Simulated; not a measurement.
# AlCl₂HS: what the fields show

Input

```
crystal:
  periodic: [false, false, false]
  atoms:
    - { symbol: S, position_ang: [0.0554, 1.6863, -0.5173] }
    - { symbol: Al, position_ang: [0.2661, -0.4805, -0.0922] }
    - { symbol: Cl, position_ang: [1.5387, -1.1253, 1.5596] }
    - { symbol: Cl, position_ang: [-0.7199, -1.97, -1.3181] }
    - { symbol: H, position_ang: [-1.11235, 0.19734, 0.01744] }
basis:
  gaussian: { orbitals: def2-SVP }
hamiltonian:
  xc: pbe0
relax:
  f_tol: 0.02
  max_steps: 50
output:
  orbitals: {}
```

Command:

```sh
dft run input.yaml --threads 1 --pin off --max-ram 2048MiB --backend cpu --events-out ev --progress --plain --runs-dir out
```

The fields are those of the relaxed geometry.

These are results of RKS PBE0/def2-SVP, not measurements.

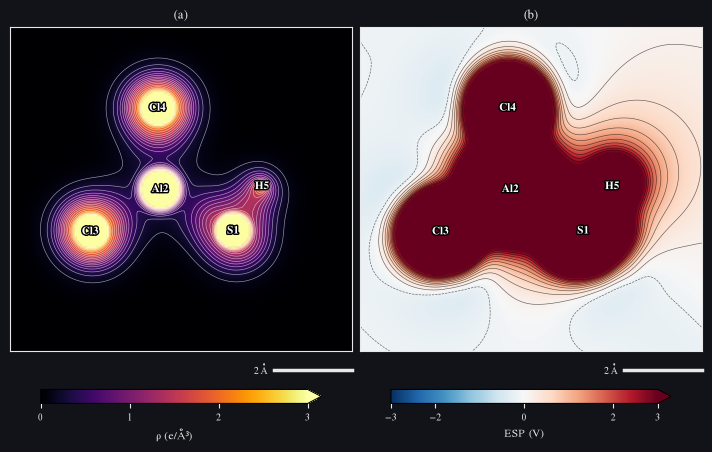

Figure 1. (a) electron density; (b) electrostatic potential on the molecular plane.

> Interpret the plot.

- The plane passes through S, Al, Cl and H nuclei.
- Al–Cl (2.09 Å): ρ is about 0.72 e/Å³ halfway.
- Al–S (2.16 Å): ρ at the midpoint is about 0.7 e/Å³.
- S–H (1.35 Å): ρ is about 1.4 e/Å³ halfway.
- In this plane, outside the dense part of the molecule, the potential is most negative (−0.4 V) near Cl3.

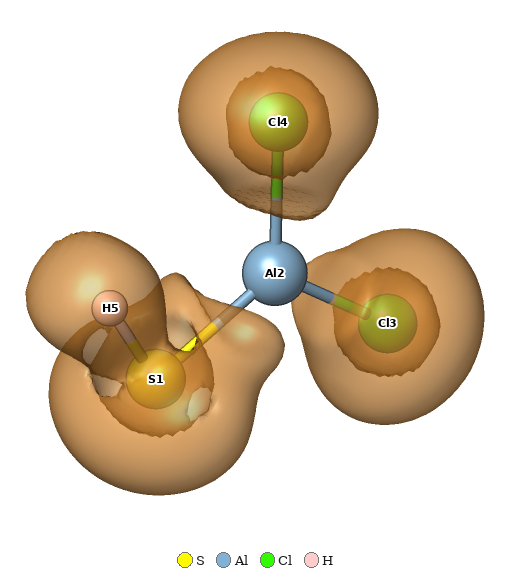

Figure 2. Isosurface of the electron localisation function at 0.75 (orange), seen at a tilt. Core shells and regions of very low density are left out.

> Describe the localisation domains.

At this value the surface marks out two regions on Cl in which the atom's valence shell and bonds are merged and one joined region spread over several atoms (H, S), in which their bonds and any lone pairs are merged. Profiles from the grid: Al–Cl (2.09 Å): the ELF peaks at about 0.85 in the valence shell of Cl, 0.9 Å from its nucleus, and is about 0.80 at the midpoint. Al–S (2.16 Å): the ELF peaks at about 0.95 in the valence shell of S, 1.0 Å from its nucleus, and is about 0.90 at the midpoint.

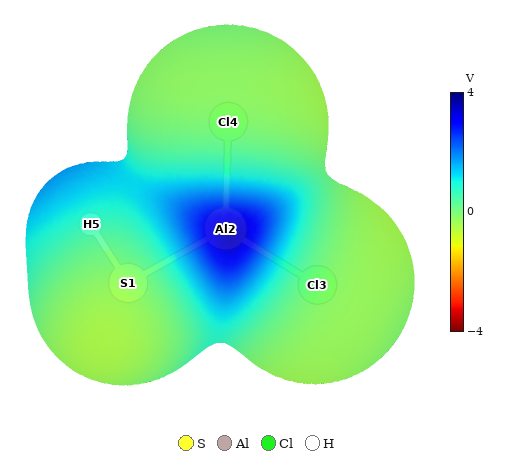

Figure 3. The electrostatic potential painted on the density surface at 0.002 e/bohr³, seen across its widest extent; red is negative and blue positive.

> Describe the electrostatic potential map.

The most negative region (about −0.5 V) lies over S1, the most positive (about +3.3 V) over Al2.

Run time: the PBE0/def2-SVP relaxation behind this (5 atoms in its input) took 27 s on one thread of Intel Xeon Platinum 8375C (Ice Lake). The host was shared with other jobs. The program was a development build.
